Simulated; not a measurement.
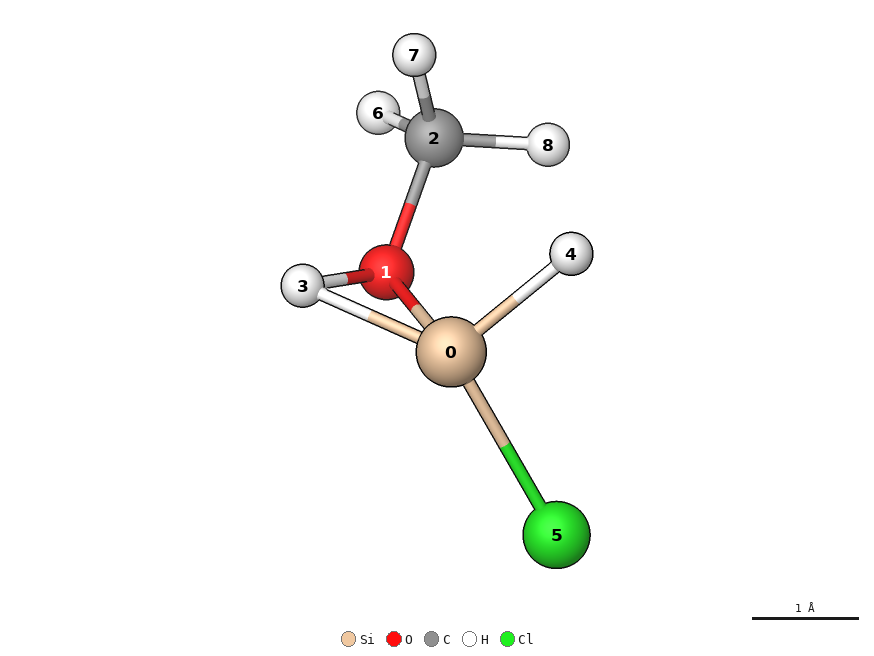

The picture shows the input geometry. Atoms are numbered from 0, in the order of the input.

The calculation was set up as follows.

```yaml
crystal:
  periodic: [false, false, false]
  atoms:
    - {symbol: Si, position_ang: [-0.914041, 1.299207, 0.262672]}
    - {symbol: O, position_ang: [0.112475, 0.156084, -0.731604]}
    - {symbol: C, position_ang: [0.879513, -0.896814, -0.149080]}
    - {symbol: H, position_ang: [0.445878, 1.365154, -0.659092]}
    - {symbol: H, position_ang: [-0.858559, 0.628174, 1.604509]}
    - {symbol: Cl, position_ang: [-2.871407, 0.953411, -0.320719]}
    - {symbol: H, position_ang: [1.419204, -1.416247, -0.941287]}
    - {symbol: H, position_ang: [1.591981, -0.504895, 0.581189]}
    - {symbol: H, position_ang: [0.195056, -1.584173, 0.353312]}
basis:
  gaussian: {orbitals: def2-SVP}
hamiltonian: {xc: hf}
md: {n_steps: 40, timestep: 0.25, temperature: 200, ensemble: nve, seed: 585, initial_velocities: maxwell_boltzmann}
```

It was started with:

```sh
dft run in.yaml --threads 4 --pin off --events-out ev --progress --plain --max-ram 9574MiB
```

What the program printed (its end):

```
mean field -23503.19887251 eV, -863.7266275243 hartree, gradient 2.3e-5 eV, S^2 0.000000; 0 other end points of the search recorded, 0 dependent functions left out
the calculation of the forces begins
reference -23503.19887251 eV, -863.7266275243 hartree; 25, 25 occupied and 64, 64 virtual orbitals, 929 factors
929 factors; integrals over basis functions are off by at most 2.1e-4 eV
mean field -23503.19887251 eV, -863.7266275243 hartree, gradient 2.3e-5 eV, S^2 0.000000; 1 other end points of the search recorded, 0 dependent functions left out
the calculation of the forces begins
reference -23503.19887251 eV, -863.7266275243 hartree; 25, 25 occupied and 64, 64 virtual orbitals, 929 factors
md step    40: t =    10.00 fs  T =  1677.0 K  F+E_penalty+E_count = -23503.19887251 eV  E_kin = 1.517389 eV  conserved = -23501.68148363 eV  (34 SCF iters)
Total energy: -23503.19887251 eV, -863.7266275243 hartree
Atom 0 at    -0.932508     1.314950     0.284301 Å, force     0.065943     2.383263     1.206149 eV/Å
Atom 1 at     0.126624     0.151450    -0.726733 Å, force     1.413168    -1.090787    -0.291428 eV/Å
Atom 2 at     0.936140    -0.914134    -0.154708 Å, force    -0.738606     0.456464    -0.145698 eV/Å
Atom 3 at     0.705059     0.851117    -1.016631 Å, force     0.012506    -0.260785    -0.560081 eV/Å
Atom 4 at    -0.765084     0.511994     1.546249 Å, force    -0.350164    -0.489727    -0.137531 eV/Å
Atom 5 at    -2.895638     0.965596    -0.325661 Å, force    -0.591763    -0.703749    -0.135905 eV/Å
Atom 6 at     1.483894    -1.415341    -0.943505 Å, force    -0.043446    -0.024256    -0.109410 eV/Å
Atom 7 at     1.600598    -0.476955     0.574797 Å, force     0.256684     0.012953     0.176141 eV/Å
Atom 8 at     0.236451    -1.570031     0.338640 Å, force    -0.024324    -0.283375    -0.002237 eV/Å
Dipole moment:     1.156119    -0.763675    -0.183809 e Å
```

The calculation finished and met its thresholds.

The calculation behind this (9 atoms in its input) took 14 s on 4 threads of Arm Neoverse V2. The host was shared, so the time is rough. The program was a development build.
